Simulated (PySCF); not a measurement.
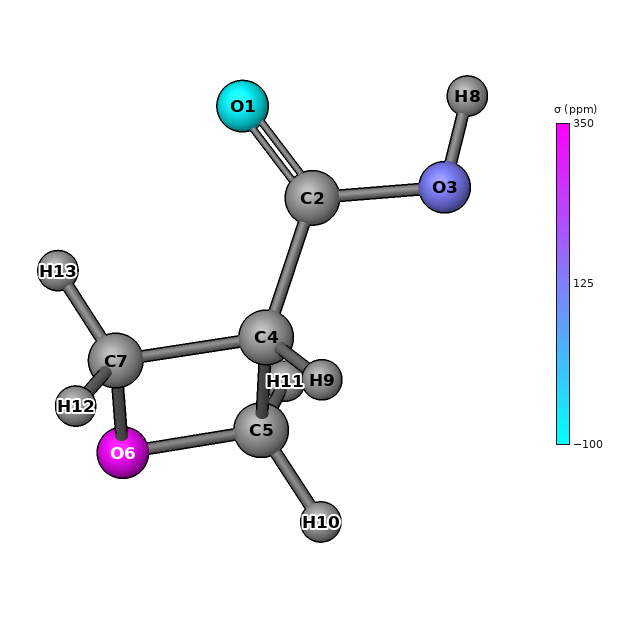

Atoms are coloured by their isotropic NMR shieldings (O only, the others grey). The geometry was computed by an optimisation with PBE0-D3(BJ)/def2-SVP. No frequency run is at hand to confirm it as a minimum. Level of theory: GIAO PBE0/pcSseg-1 NMR shielding, non-relativistic, IEF-PCM benzene (PySCF 2.14.0).

Give the isotropic NMR shieldings of the O atoms atom by atom.

```csv
atom,σ (ppm)
O1,−85.8
O3,123.7
O6,335.2
```

Time and hardware: the PBE0/pcSseg-1 NMR shielding run behind this (13 atoms in its input) took 26 s of wall time on one thread of Arm Neoverse N1, with a peak memory of 0.81 GiB. The host was shared with other jobs, which can slow a run.
